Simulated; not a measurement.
# Zr2CF2 MXene monolayer in a perpendicular field

What dipole does a perpendicular field induce in the Zr2CF2 MXene monolayer? A positive field points along +c.

Calculated with an electronic-structure code; plane-wave DFT, PBE-D3(BJ), built-in PAW.

## 1. Set-up

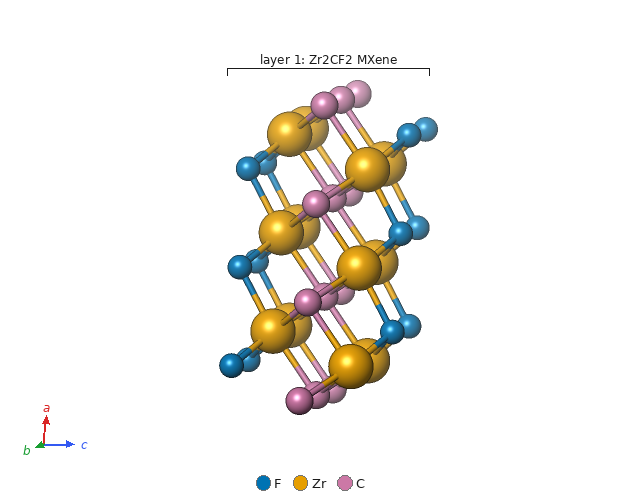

The starting structure, seen from the side, with the c axis across the page (fluorine blue, zirconium orange, carbon pink). 3×2×1 cells are drawn. Some periodic images of atoms are drawn too.

The cell holds 5 atoms: 2 F, 2 Zr and 1 C. Cell: a = 3.289 Å, b = 3.289 Å, c = 40.191 Å, α = 90.0°, β = 90.0°, γ = 120.0°. Vacuum lies along c.

## 2. Relaxation

The starting cell is a guess, so the in-plane lattice and the atoms are relaxed first, with the slab cut off from its images along the normal.

File input.yaml:

```yaml
crystal:
  lattice:
    - [3.289, 0.0, 0.0]
    - [-1.6445, 2.848357553, 0.0]
    - [0.0, 0.0, 40.1906824045]
  atoms:
    - { symbol: F, position: [0.3333333333, 0.6666666667, 0.4428887228] }
    - { symbol: Zr, position: [0.6666666667, 0.3333333333, 0.4677101334] }
    - { symbol: C, position: [0.0, 0.0, 0.5] }
    - { symbol: Zr, position: [0.3333333333, 0.6666666667, 0.5322898666] }
    - { symbol: F, position: [0.6666666667, 0.3333333333, 0.5571112772] }
  periodic: [true, true, false]
kpoints:
  mp_grid: { grid: [12, 12, 1] }
hamiltonian:
  xc: pbe
  dispersion: d3bj
scf:
  occupations: { method: fermi_dirac, width: 0.05 }
  convergence: { dr2_threshold: 1.0e-09 }
relax:
  f_tol: 0.004
  max_steps: 90
  cell: {}
output:
  write_potential: true
  write_density: true
  volumetric_format: npy
```

Command:

```bash
> dft run input.yaml --threads 2 --pin off --max-ram 3072MiB --backend cpu --events-out ev --progress --plain --runs-dir out
```

Numbers of over 12 decimals in the logs are rounded to 6 here.

The program printed:

```text
Warning: relax.cell: scf.convergence.dr2_threshold = 1e-9 eV is looser than the 2.34865266811e-10 eV advised for a relaxation that steers and ends on the stress (1e-10 eV for each atom of the cell: 5, times the square of relax.cell.stress_2d_tol = 0.05 N/m over 14.6 Å (the atoms' height at the walk's start and 5 Å past either face), 3.427e-2 GPa, over a crystal's default 0.05). What an SCF threshold leaves in a stress goes as its square root, and in the free energy as the threshold itself, and one threshold admits the most on a small cell: [figures from the program's tests cut] Set scf.convergence.dr2_threshold to 2.34865266811e-10 eV or tighter. [rest of the remark cut]
Engine: dft, x86_64-unknown-linux-gnu
Pseudopotentials: kind: paw
Pseudopotential: F, paw, valence charge 7, recommended cutoff 420 eV (normal), F.paw
Pseudopotential: Zr, paw, valence charge 12, recommended cutoff 420 eV (normal), Zr.paw
Pseudopotential: C, paw, valence charge 4, recommended cutoff 420 eV (normal), C.paw
Functional definition: PBE
  parameter kappa = 0.804
  parameter beta = 0.066725
  exchange = pbe_x(kappa = kappa, mu = beta*pi^2/3)
  correlation = pbe_c(beta = beta)
Crystal: 5 atoms, lattice volume = 376.516 Å³
Basis set: ecut = 420 eV, 7479 PW (Γ), exchange–correlation on 48×48×540 points (8 copies of the dense FFT grid, shifted against one another)
Bands: 26, of which v1, the nominal top of the filled ones, is band 21 counted from 1 (20 counted from 0)
Symmetry: 12 space group operations
Space group: P-3m1 (ITA 164), of the structure as read, at distance tolerance 7.2e-5 Å
k-points: 19 of 144
Non-local potential: F, projectors of the file, l = 0: 2, l = 1: 2, l = 2: 1
Non-local potential: Zr, projectors of the file, l = 0: 3, l = 1: 2, l = 2: 2, l = 3: 2
Non-local potential: C, projectors of the file, l = 0: 2, l = 1: 2, l = 2: 1
PAW form: soft (Blöchl's): semilocal exchange-correlation on the pseudo side does not see the compensation charge
PAW one-centre angular grid: F, 110 points (default); XC on 64 Gauss nodes
PAW one-centre angular grid: Zr, 590 points (default); XC on 64 Gauss nodes
PAW one-centre angular grid: C, 110 points (default); XC on 64 Gauss nodes
Initial density: superposition of atomic densities (neutral atoms: chi_scale 0, normalization atom), corrected by the library's trained network
Initial wavefunctions: pseudopotential atomic-orbital guess
Functional: x = pbe(κ = 0.804, μ = 0.219515), c = pbe(β = 0.066725)
SCF iter   1: F=—  HF=-10240.911794 eV  |F-HF|=—  |Δ(HF+E_count)|=         —  Δρ=2.94e-3  dr2=5.77e-2  ethr=1.77e-3  ⟨swp⟩=11.4  Hψ=3471  notcnv=0
preconditioner: auto → LDOS  [metal: Δε(μ)=0.102 eV  Ē_g=8.892 eV  σ=0.050 eV  W_gap=0.46  n_scr=24 (ndim 8)  ℏωp=9.0 eV  f_vac=0.810  D(μ)=1.17/eV (n_scr^D=8)  β→1.0]
SCF iter   2: F=—  HF=-10240.911619 eV  |F-HF|=—  |Δ(HF+E_count)|=   1.74e-4  Δρ=3.18e-3  dr2=3.30e-2  ethr=1.37e-4  ⟨swp⟩=5.1  Hψ=1461  notcnv=0  defer=4
SCF iter   3: F=—  HF=-10240.902174 eV  |F-HF|=—  |Δ(HF+E_count)|=   9.45e-3  Δρ=7.80e-4  dr2=1.99e-3  ethr=7.86e-5  ⟨swp⟩=3.7  Hψ=1117  notcnv=0  defer=5
SCF iter   4: F=—  HF=-10240.901692 eV  |F-HF|=—  |Δ(HF+E_count)|=   4.82e-4  Δρ=1.21e-4  dr2=1.22e-4  ethr=4.73e-6  ⟨swp⟩=3.5  Hψ=1045  notcnv=0  defer=4
SCF iter   5: F=—  HF=-10240.901687 eV  |F-HF|=—  |Δ(HF+E_count)|=   4.52e-6  Δρ=6.14e-5  dr2=1.75e-5  ethr=2.91e-7  ⟨swp⟩=3.4  Hψ=1126  notcnv=0  defer=4
SCF iter   6: F=—  HF=-10240.901562 eV  |F-HF|=—  |Δ(HF+E_count)|=   1.26e-4  Δρ=1.53e-5  dr2=5.53e-7  ethr=4.17e-8  ⟨swp⟩=3.1  Hψ=907  notcnv=0  defer=4
SCF iter   7: F=—  HF=-10240.901447 eV  |F-HF|=—  |Δ(HF+E_count)|=   1.15e-4  Δρ=4.62e-6  dr2=5.17e-8  ethr=1.32e-9  ⟨swp⟩=3.4  Hψ=1171  notcnv=0  defer=4
SCF iter   8: F=—  HF=-10240.901447 eV  |F-HF|=—  |Δ(HF+E_count)|=   2.33e-7  Δρ=7.46e-7  dr2=1.57e-9  ethr=1.23e-10  ⟨swp⟩=3.9  Hψ=1131  notcnv=0  defer=4
SCF iter   9: F=-10240.901447 eV  HF=-10240.901447 eV  |F-HF|=1.47e-9  |Δ(HF+E_count)|=   8.35e-9  Δρ=1.77e-7  dr2=8.43e-11  ethr=2.38e-12  ⟨swp⟩=12.2  Hψ=4018  notcnv=0
SCF 1 converged in 9 iterations: F = -10240.901447 eV  dr2 = 8.43e-11
  greatest PAW one-centre occupation: 0.996 electrons in one spin orbital (limit 2), on the Zr atom at site 3 (counted from 0), in its partial waves of l = 0
relax step   1: F+E_penalty+E_count = -10240.90144691 eV  Δ(F+E_penalty+E_count) = +0.000e0 eV  max|allowed force component| = 4.212e0 eV/Å  Δτ_max = 0.0000 Å  P = +8.929 N/m  Ω = 376.516 Å³  fix = [c, alpha, beta]  reactions: c +0.000 N/m  (9 SCF iters, accepted)
Crystal: 5 atoms, lattice volume = 373.685 Å³
Basis set: ecut = 420 eV, 7443 PW (Γ), exchange–correlation on 48×48×540 points (8 copies of the dense FFT grid, shifted against one another)
Initial density: handed on by an earlier stage of this run
Initial wavefunctions: those handed on with the density
iter 1 solved again at ethr=1.84e-3 eV; its pass at ethr=3.10e-3 eV (dr2=7.73e-1 eV) is discarded
SCF iter   1: F=—  HF=-10242.228755 eV  |F-HF|=—  |Δ(HF+E_count)|=         —  Δρ=1.10e-2  dr2=7.78e-1  ethr=1.84e-3  ⟨swp⟩=1.6  Hψ=4069  notcnv=0
preconditioner: auto → LDOS  [metal: Δε(μ)=0.089 eV  Ē_g=8.726 eV  σ=0.050 eV  W_gap=0.36  n_scr=24 (ndim 8)  ℏωp=9.0 eV  f_vac=0.816  D(μ)=1.30/eV (n_scr^D=10)  β→1.0]
SCF iter   2: F=—  HF=-10242.028883 eV  |F-HF|=—  |Δ(HF+E_count)|=   2.00e-1  Δρ=7.71e-3  dr2=2.79e-1  ethr=1.84e-3  ⟨swp⟩=5.6  Hψ=1603  notcnv=0  defer=3
SCF iter   3: F=—  HF=-10241.940866 eV  |F-HF|=—  |Δ(HF+E_count)|=   8.80e-2  Δρ=1.77e-3  dr2=1.42e-2  ethr=6.63e-4  ⟨swp⟩=3.7  Hψ=1148  notcnv=0  defer=6
SCF iter   4: F=—  HF=-10241.939251 eV  |F-HF|=—  |Δ(HF+E_count)|=   1.61e-3  Δρ=5.03e-4  dr2=7.74e-4  ethr=3.38e-5  ⟨swp⟩=2.8  Hψ=1014  notcnv=0  defer=6
SCF iter   5: F=—  HF=-10241.939464 eV  |F-HF|=—  |Δ(HF+E_count)|=   2.14e-4  Δρ=1.43e-4  dr2=5.68e-5  ethr=1.84e-6  ⟨swp⟩=3.5  Hψ=1139  notcnv=0  defer=6
SCF iter   6: F=—  HF=-10241.939505 eV  |F-HF|=—  |Δ(HF+E_count)|=   4.03e-5  Δρ=8.95e-5  dr2=1.77e-5  ethr=1.35e-7  ⟨swp⟩=3.4  Hψ=1128  notcnv=0  defer=6
SCF iter   7: F=—  HF=-10241.939503 eV  |F-HF|=—  |Δ(HF+E_count)|=   1.71e-6  Δρ=1.28e-5  dr2=3.99e-7  ethr=4.20e-8  ⟨swp⟩=2.9  Hψ=933  notcnv=0  defer=6
SCF iter   8: F=—  HF=-10241.939387 eV  |F-HF|=—  |Δ(HF+E_count)|=   1.16e-4  Δρ=2.66e-6  dr2=2.19e-8  ethr=9.51e-10  ⟨swp⟩=3.9  Hψ=1221  notcnv=0  defer=6
SCF iter   9: F=—  HF=-10241.939387 eV  |F-HF|=—  |Δ(HF+E_count)|=   8.14e-8  Δρ=8.54e-7  dr2=2.45e-9  ethr=5.22e-11  ⟨swp⟩=3.2  Hψ=1117  notcnv=0  defer=6
[...]
SCF iter   2: F=—  HF=-10242.020669 eV  |F-HF|=—  |Δ(HF+E_count)|=   3.25e-2  Δρ=4.90e-3  dr2=1.05e-1  ethr=6.67e-4  ⟨swp⟩=4.5  Hψ=1176  notcnv=0  defer=1
SCF iter   3: F=—  HF=-10241.998492 eV  |F-HF|=—  |Δ(HF+E_count)|=   2.22e-2  Δρ=1.43e-3  dr2=9.41e-3  ethr=2.51e-4  ⟨swp⟩=3.4  Hψ=1181  notcnv=0  defer=7
SCF iter   4: F=—  HF=-10241.996988 eV  |F-HF|=—  |Δ(HF+E_count)|=   1.50e-3  Δρ=2.78e-4  dr2=2.06e-4  ethr=2.24e-5  ⟨swp⟩=3.0  Hψ=971  notcnv=0  defer=7
SCF iter   5: F=—  HF=-10241.997140 eV  |F-HF|=—  |Δ(HF+E_count)|=   1.52e-4  Δρ=9.41e-5  dr2=2.14e-5  ethr=4.90e-7  ⟨swp⟩=3.8  Hψ=1183  notcnv=0  defer=7
SCF iter   6: F=—  HF=-10241.997279 eV  |F-HF|=—  |Δ(HF+E_count)|=   1.40e-4  Δρ=2.97e-5  dr2=2.62e-6  ethr=5.10e-8  ⟨swp⟩=3.1  Hψ=1080  notcnv=0  defer=7
SCF iter   7: F=—  HF=-10241.997170 eV  |F-HF|=—  |Δ(HF+E_count)|=   1.10e-4  Δρ=8.75e-6  dr2=1.67e-7  ethr=6.23e-9  ⟨swp⟩=3.6  Hψ=1176  notcnv=0  defer=7
SCF iter   8: F=—  HF=-10241.997170 eV  |F-HF|=—  |Δ(HF+E_count)|=   2.51e-7  Δρ=2.12e-6  dr2=9.45e-9  ethr=3.97e-10  ⟨swp⟩=3.1  Hψ=1062  notcnv=0  defer=7
SCF iter   9: F=—  HF=-10241.997170 eV  |F-HF|=—  |Δ(HF+E_count)|=   1.18e-7  Δρ=9.40e-7  dr2=2.72e-9  ethr=2.38e-12  ⟨swp⟩=13.9  Hψ=4671  notcnv=0
SCF iter  10: F=-10241.997170 eV  HF=-10241.997170 eV  |F-HF|=1.00e-8  |Δ(HF+E_count)|=   2.09e-8  Δρ=2.21e-7  dr2=1.18e-10  ethr=2.38e-12  ⟨swp⟩=12.0  Hψ=4031  notcnv=0
SCF 3 converged in 10 iterations: F = -10241.997170 eV  dr2 = 1.18e-10
relax step   3: F+E_penalty+E_count = -10241.99716997 eV  Δ(F+E_penalty+E_count) = -5.778e-2 eV  max|allowed force component| = 3.885e-1 eV/Å  Δτ_max = 0.1979 Å  P = +1.459 N/m  Ω = 361.724 Å³  energy of the carried Pulay correction = +6.771e-3 eV  fix = [c, alpha, beta]  reactions: c +0.000 N/m  (10 SCF iters, accepted)
[...]
relax step   4: F+E_penalty+E_count = -10242.07744184 eV  Δ(F+E_penalty+E_count) = -8.027e-2 eV  max|allowed force component| = 3.141e-1 eV/Å  Δτ_max = 0.1077 Å  P = +0.493 N/m  Ω = 372.301 Å³  energy of the carried Pulay correction = +1.902e-3 eV  fix = [c, alpha, beta]  reactions: c +0.000 N/m  (9 SCF iters, accepted)
[...]
relax step   5: F+E_penalty+E_count = -10242.07993620 eV  Δ(F+E_penalty+E_count) = -2.494e-3 eV  max|allowed force component| = 7.975e-2 eV/Å  Δτ_max = 0.0185 Å  P = -0.406 N/m  Ω = 376.163 Å³  energy of the carried Pulay correction = +1.586e-4 eV  fix = [c, alpha, beta]  reactions: c -0.000 N/m  (7 SCF iters, accepted)
[...]
relax step   6: F+E_penalty+E_count = -10242.08117217 eV  Δ(F+E_penalty+E_count) = -1.236e-3 eV  max|allowed force component| = 1.501e-3 eV/Å  Δτ_max = 0.0037 Å  P = -0.020 N/m  Ω = 374.890 Å³  energy of the carried Pulay correction = +7.312e-4 eV  fix = [c, alpha, beta]  reactions: c -0.000 N/m  (7 SCF iters, accepted)
Initial wavefunctions: pseudopotential atomic-orbital guess (no wavefunctions were taken with the density)
iter 1 solved again at ethr=2.40e-8 eV; its pass at ethr=3.10e-3 eV (dr2=1.01e-5 eV) is discarded
SCF iter   1: F=—  HF=-10242.080556 eV  |F-HF|=—  |Δ(HF+E_count)|=         —  Δρ=1.51e-5  dr2=1.28e-7  ethr=2.40e-8  ⟨swp⟩=7.8  Hψ=6002  notcnv=0
preconditioner: auto → LDOS  [metal: Δε(μ)=0.060 eV  Ē_g=8.297 eV  σ=0.050 eV  W_gap=0.28  n_scr=24 (ndim 8)  ℏωp=9.0 eV  f_vac=0.807  D(μ)=1.40/eV (n_scr^D=10)  β→1.0]
SCF iter   2: F=—  HF=-10242.080443 eV  |F-HF|=—  |Δ(HF+E_count)|=   1.13e-4  Δρ=8.81e-6  dr2=1.54e-7  ethr=3.04e-10  ⟨swp⟩=3.8  Hψ=1298  notcnv=0
SCF iter   3: F=—  HF=-10242.080443 eV  |F-HF|=—  |Δ(HF+E_count)|=   4.17e-8  Δρ=1.87e-6  dr2=7.09e-9  ethr=3.04e-10  ⟨swp⟩=2.8  Hψ=904  notcnv=0
SCF iter   4: F=-10242.080443 eV  HF=-10242.080443 eV  |F-HF|=6.71e-10  |Δ(HF+E_count)|=   9.32e-9  Δρ=2.68e-7  dr2=2.08e-10  ethr=2.38e-12  ⟨swp⟩=14.7  Hψ=5218  notcnv=0
SCF 7 converged in 4 iterations: F = -10242.080443 eV  dr2 = 2.08e-10
relax step   7: F+E_penalty+E_count = -10242.08044323 eV  Δ(F+E_penalty+E_count) = +7.289e-4 eV  max|allowed force component| = 1.375e-3 eV/Å  Δτ_max = 0.0000 Å  P = -0.015 N/m  Ω = 374.890 Å³  fix = [c, alpha, beta]  reactions: c -0.000 N/m  stress off target by 1.55e-2 N/m on what of the cell is left free  SCF on the basis re-selected at this cell (its energy is not comparable with the rows above)  (4 SCF iters)
basis re-selected at this cell: Δ(F+E_penalty+E_count) = +7.289e-4 eV, ΔP = +0.004 N/m vs the last step (what re-selecting the basis moved, of the pressure what is left beyond the Pulay correction that the steps carried, after the strain that the cell walked since its last selection, with what the two solves' SCF thresholds leave and, on support functions, any second-order correction that the steps lacked; it is no m [...]
WARN: The output density's exchange-correlation potential varies sharply where the density is thin. Do not read a vacuum level from v_tot or v_xc, or from such a field of the output density. On a cell that repeats whose density bears no net charge and no dipole along the vacuum's axis use v_es (v_loc + v_h of the components); under efield.dipole_correction with no amplitude use v_es + v_field, which holds any externa [...]
SCF converged after 4 iterations
Free energy (F): -10242.080443 eV
Harris-Foulkes:  -10242.080443 eV  (|F-HF|=6.71e-10)
Internal energy: -10242.068787 eV  (E = F + TS)
E sigma→0 (E₀):  -10242.074615 eV
Entropy (-TS):   -0.011656 eV (-2.331 meV/atom)
Fermi energy:    -3.985408 eV
--- Per-component energies (eV) ---
  E_band       = -928.061990
  E_kinetic    = 1173.698066
  E_local      = -138643.584713  (includes V_loc(G=0)·N_el)
  E_nonlocal   = 330.953204
  E_hartree    = 68579.629766
  E_xc         = -534.620685
  E_vxc        = -650.833401  (∫ρ·V_xc dr)
  E_paw        = -6406.928120  (= ΣΔE_a)
  E_vpaw       = -297.558586  (= ΣTr[D̂ρ^β])
  E_aug_tail   = 0.004133  (compensation charges beyond the density's cutoff)
  E_ewald      = 65259.784326
  E_disp       = -1.004764  (pairwise vdW)
  E_smearing   = -0.011656  (= −TS)
  E_closure    = 0.000000  (closes the sum)
  Σ components = -10242.080443   (vs F -10242.080443, Δ=0.00e0)
--- Forces (eV/Å), atoms counted from 1 ---
  atom   1  F     -0.00000000     0.00000000    -0.00137540
  atom   2  Zr     0.00000000     0.00000000    -0.00110251
  atom   3  C     -0.00000000     0.00000000     0.00000000
  atom   4  Zr    -0.00000000    -0.00000000     0.00110251
  atom   5  F      0.00000000    -0.00000000     0.00137540
  max |Σ_I F_I| component: 9.25e-18 eV/Å
--- 2D stress c σ (N/m, compression-positive) ---
       -0.015456       0.000000       0.000000
        0.000000      -0.015456      -0.000000
        0.000000      -0.000000      -0.000000
  P = ½ c Tr σ = -0.0155 N/m
--- Band table (eV; the first three rows and the last of 19) ---
  k-point 0: bands = [... 17 lower, -8.2962, -7.0603, -7.0603, -3.8001, -3.8001, -3.5880, -2.0822, -1.7140, ... 1 higher]
  k-point 1: bands = [... 17 lower, -8.2260, -7.2507, -7.0758, -4.0598, -3.6516, -3.5187, -1.9349, -1.8126, ... 1 higher]
  k-point 2: bands = [... 17 lower, -8.0640, -7.6421, -7.0999, -4.6252, -3.2816, -3.2269, -1.9724, -1.8813, ... 1 higher]
  k-point 18: bands = [... 17 lower, -8.0975, -8.0975, -7.3798, -3.5632, -2.7429, -2.7429, -1.3788, -0.8829, ... 1 higher]
  the weakly bound empty levels are not read free of the cell's end (no_gap_told)
--- Relaxed structure (6 steps of the walk, 6 accepted, 1 SCFs on fresh bases) ---
  F+E_penalty+E_count = -10242.08044323 eV   max|allowed force component| = 1.375e-3 eV/Å   (the final SCF, on the basis selected at the relaxed cell)
  cell:  # Å, volume = 374.8905 Å³
    - [3.281891, 0.0, 0]
    - [-1.640946, 2.842201, 0]
    - [0, 0, 40.1906824045]
  atoms:
    - { symbol: F, position: [0.333333, 0.666667, 0.436103] }
    - { symbol: Zr, position: [0.666667, 0.333333, 0.469332] }
    - { symbol: C, position: [0, 0, 0.500000] }
    - { symbol: Zr, position: [0.333333, 0.666667, 0.530668] }
    - { symbol: F, position: [0.666667, 0.333333, 0.563897] }
```

The job ended after 1.9 min (2 threads of Intel Xeon at 2.50GHz (Skylake/Cascade Lake), shared host; peak memory 0.7 GiB).

Step by step:

```csv
step,energy less that of the first step (eV),largest force component (eV/Å),volume (Å³)
1,0.0000,4.2122,376.52
2,-1.0379,1.8452,373.68
3,-1.0957,0.3885,361.72
4,-1.1760,0.3141,372.30
5,-1.1785,0.0798,376.16
6,-1.1797,0.0015,374.89
7*,-1.1790,0.0014,374.89
```

Relaxation steps marked * repeat the geometry before them on a plane-wave basis chosen anew for their cell, so energy and pressure can jump there.

Forces are held to the 12 operations that the run works with; a distortion that breaks them can't arise in this run.

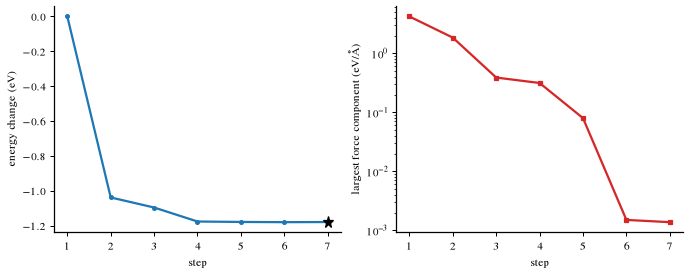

Energy and largest force along the relaxation. Stars mark steps on a basis chosen anew.

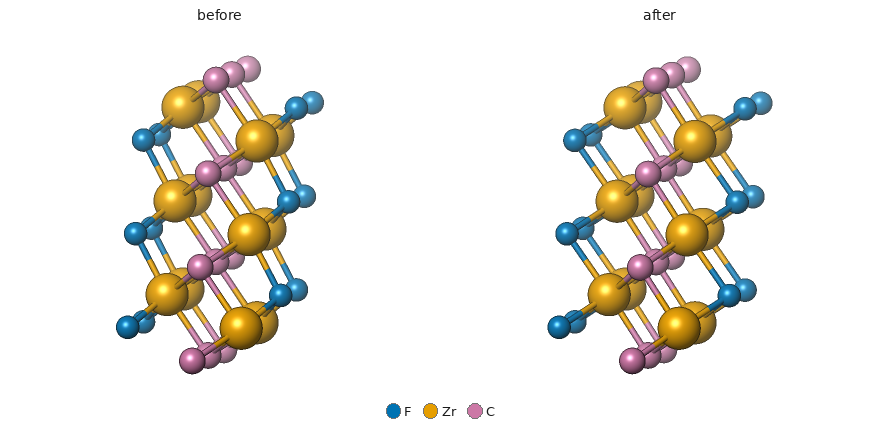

Before and after, at one scale.

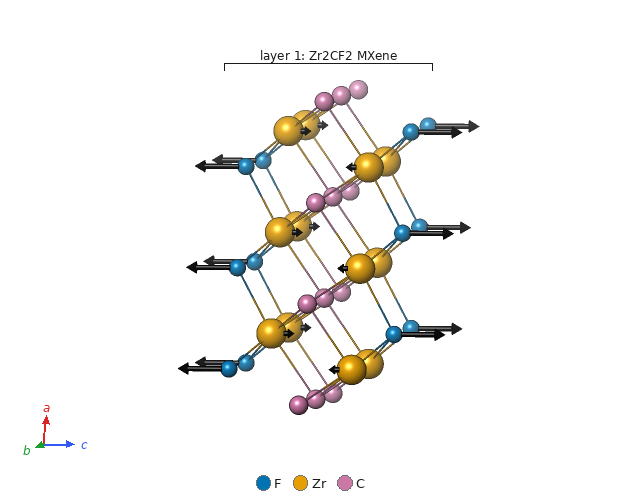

Displacements in the relaxation, exaggerated, measured against the changing cell; the longest in the cell stands for 0.27 Å. 3×2×1 cells are drawn. Some periodic images of atoms are drawn too.

```csv
cell as run,before,after,change
a (Å),3.289,3.282,-0.2 %
b (Å),3.289,3.282,-0.2 %
```

The atoms that moved most (Å, along periodic axes as changes of fractional coordinates times the final cell, across vacuum about the mean position):

```csv
atom,dx,dy,dz,length
F1,0.000,0.000,-0.273,0.273
F5,0.000,0.000,0.273,0.273
Zr4,0.000,0.000,-0.065,0.065
Zr2,0.000,0.000,0.065,0.065
```

The relaxed structure:

```xyz
5
Lattice="3.2819 0.0000 0.0000 -1.6409 2.8422 0.0000 0.0000 0.0000 40.1907" Properties=species:S:1:pos:R:3
F     0.0000    1.8948   17.5273
Zr    1.6409    0.9474   18.8628
C     0.0000    0.0000   20.0953
Zr    0.0000    1.8948   21.3279
F     1.6409    0.9474   22.6634
```

Numbers from this step:

- energy at zero smearing: -10242.0746 eV

The lattice constant a goes from 3.289 to 3.282 Å.

(Part 1 of 2 ends here.)

[Logs are printed without paths, hosts, clocks, repeated set-up lines and the standing remarks that a program may print on its own settings, such as how far it seeks lower states.]

[Hosts, paths, dates, database ids (printed as entryN), source tags and the programs' standing remarks are cut or masked in the printed files.]

[Maps of the electrostatic potential energy from the program leave out the sawtooth potential of an applied field or a dipole correction, so their vacuum need not be flat; planar profiles and work functions include it.]
